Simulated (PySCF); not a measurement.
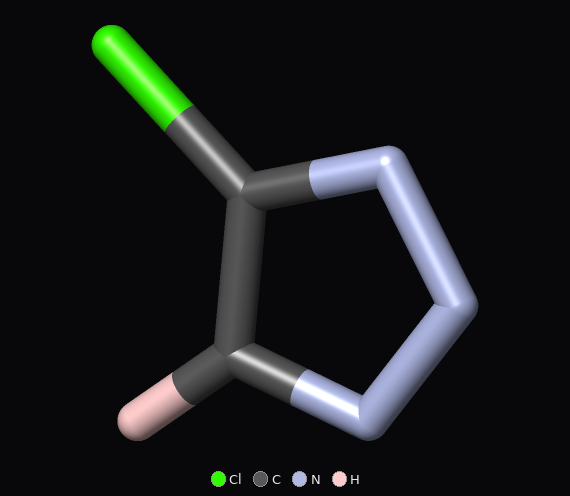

The species has charge −1 and is a spin singlet. Computed geometry: GFN2-xTB optimisation. No frequency run is at hand to confirm it as a minimum. Level of theory: ωB97X-D/def2-SVPD, gas phase (PySCF 2.14.0).

What does the calculation give?

The species is C2HClN3(-) (`Clc1cnn[n-]1`).
- HOMO energy (Kohn–Sham orbital): −3.74 eV
- mean static polarisability: 61.7 bohr³

The TDDFT wB97X-D/def2-SVPD run behind this (7 atoms in its input) took 12 s of wall time on one thread of Arm Neoverse V1, with a peak memory of 0.55 GiB. The host was shared with other jobs.
